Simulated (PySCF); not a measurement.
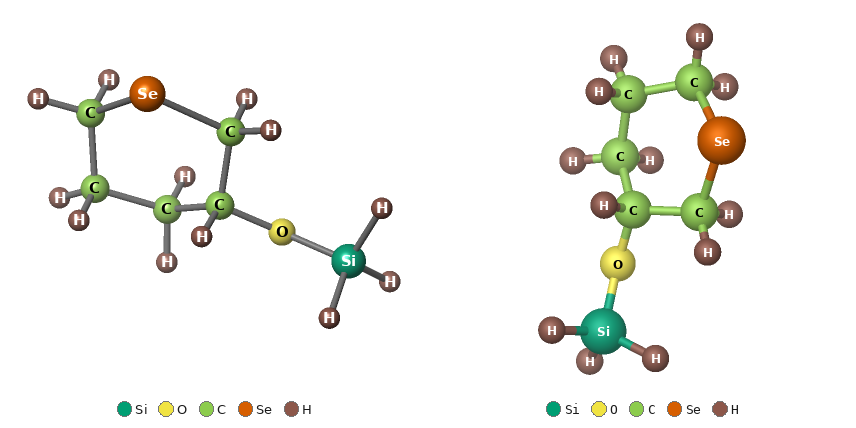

Both panels show the same species.

The geometry was computed by an optimisation with GFN2-xTB. No frequency run is at hand to confirm it as a minimum.

**Count the atoms of each element.**

C₅H₁₂OSeSi, 20 atoms: 5 carbon, 12 hydrogen, 1 oxygen, 1 selenium and 1 silicon.

**Name functional groups in it.**

Among them: Si–H bond, Si–O bond.

**Which point group does it belong to?**

C1.

The parts below concern this one geometry. Atoms keep their numbers from picture to picture.

## Geometry

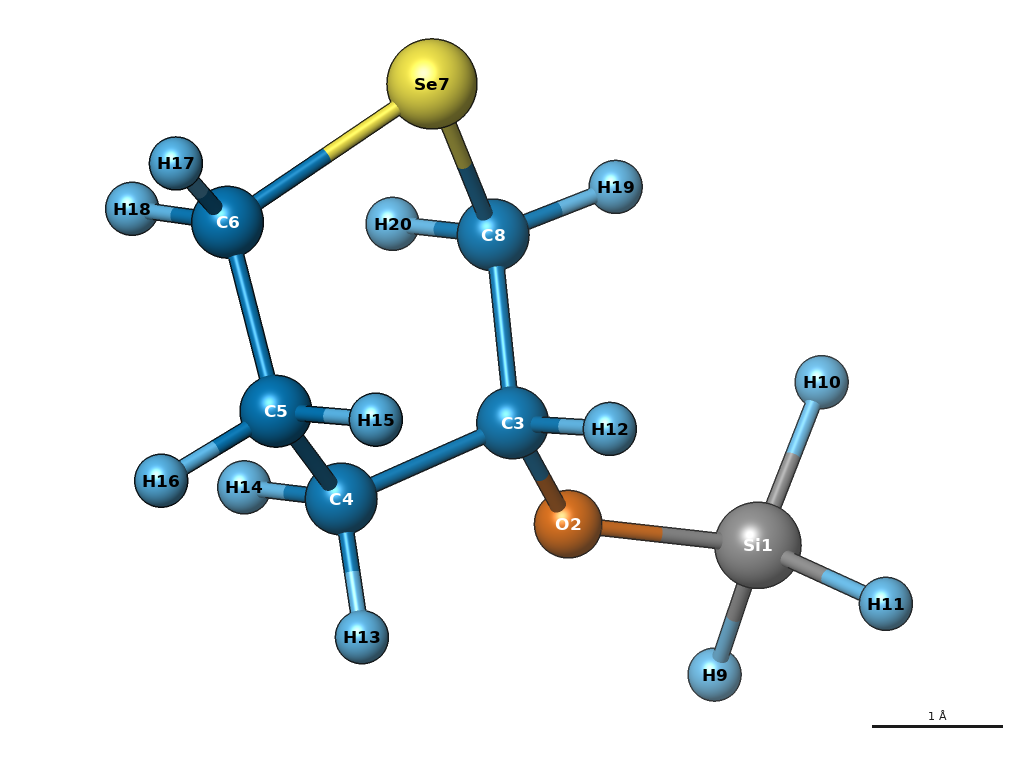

The atoms are numbered. No frequency run is at hand to confirm it as a minimum.

Give the bond lengths. Leave out bonds to hydrogen.

```
  bond  length (Å)   order
Si1–O2       1.619  single
 O2–C3       1.400  single
 C3–C4       1.530  single
 C3–C8       1.522  single
 C4–C5       1.526  single
 C5–C6       1.518  single
C6–Se7       1.966  single
Se7–C8       1.956  single
```

## Electronic properties

No frequency run is at hand to confirm it as a minimum. Level of theory: PBE0/pcSseg-1, gas phase (PySCF 2.14.0).

**Estimate the dipole moment.**

0.98 D.

**Estimate the LUMO energy (Kohn–Sham orbital).**

0.21 eV.

**Estimate the HOMO energy (Kohn–Sham orbital).**

−6.15 eV.

## NMR shielding

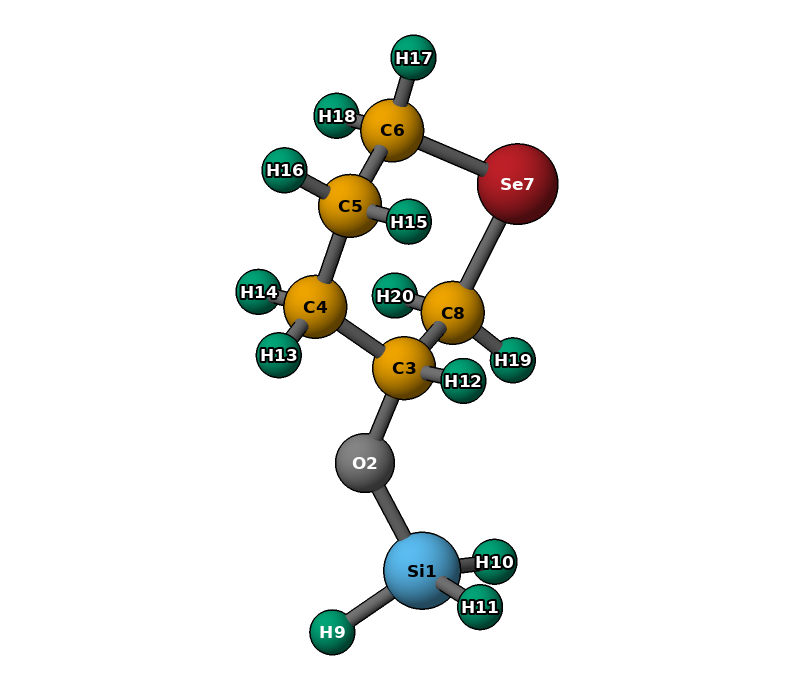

No frequency run is at hand to confirm it as a minimum. Level of theory: GIAO PBE0/pcSseg-1 NMR shielding, non-relativistic, gas phase (PySCF 2.14.0). Principal shieldings σ11 ≤ σ22 ≤ σ33, span Ω = σ33 − σ11, skew κ = 3(σiso − σ22)/Ω.

Give the shielding tensors of the Si atoms.

| atom | σ11 | σ22 | σ33 | σiso | Ω | κ |
| --- | --- | --- | --- | --- | --- | --- |
| Si1 | 343.0 | 364.6 | 472.3 | 393.3 | 129.3 | 0.67 |

Shieldings and span in ppm.

## Quadrupole coupling

No frequency run is at hand to confirm it as a minimum. Electric field gradients from the ground-state density, PBE0/pcSseg-1 (PySCF 2.14.0), non-relativistic apart from any core potentials.

Give the largest field-gradient component, the quadrupole coupling constant and the asymmetry for 17O at O2 (Q = −25.6 mb), 2H at H9 (Q = 2.86 mb), 2H at H10 (Q = 2.86 mb).

| atom | V_zz (a.u.) | e²qQ/h (MHz) | η |
| --- | --- | --- | --- |
| O2 | 1.675 | −10.08 | 0.32 |
| H9 | 0.170 | 0.114 | 0.01 |
| H10 | 0.157 | 0.105 | 0.05 |

## Ring current

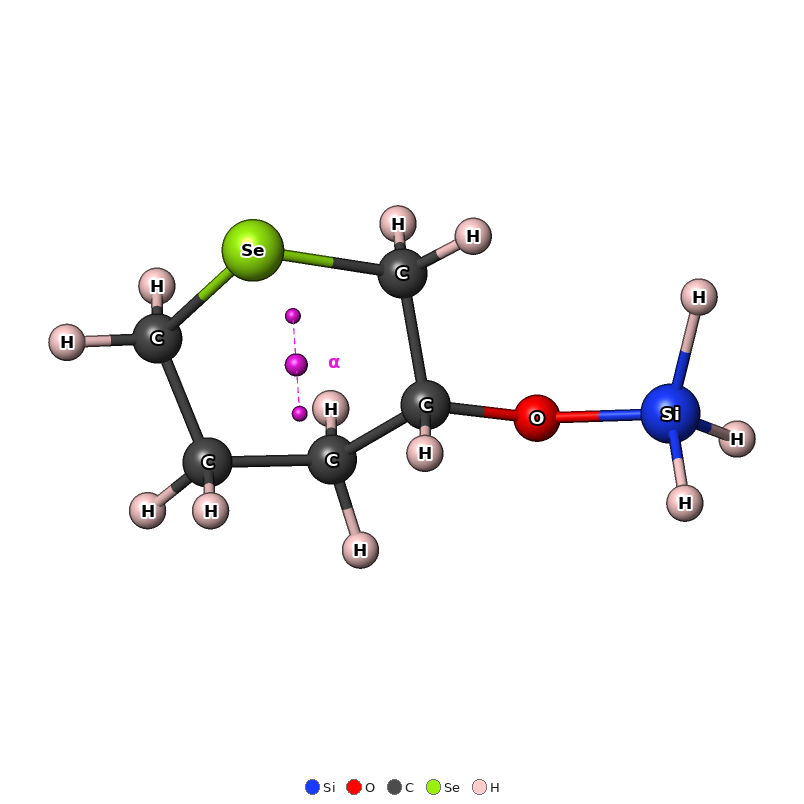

The small points mark where nucleus-independent chemical shifts (NICS) were computed: at the centre of each lettered ring and 1 Å above and below it. No frequency run is at hand to confirm it as a minimum. Method: GIAO PBE0/pcSseg-1 NMR shielding, non-relativistic, gas phase (PySCF 2.14.0).

Give NICS(0), NICS(1) and the out-of-plane component NICS(1)zz for each ring (means of the two sides).

```
ring  members  NICS(0)  NICS(1)  NICS(1)zz
   α     C5Se     −4.3     −2.8        4.1
```

Values in ppm.

**What do the values say about the ring currents?**

Ring α: weak, as in a non-aromatic ring. NICS is one index among several.

The geometry is semi-empirical. Around Se, Si such bond lengths and angles can be off by a tenth of an ångström or more and by several degrees, and values that hang on the shape move with them.

The PBE0/pcSseg-1 NMR shielding run behind this (20 atoms in its input) took 94 s (wall time) on one thread (processor not recorded).
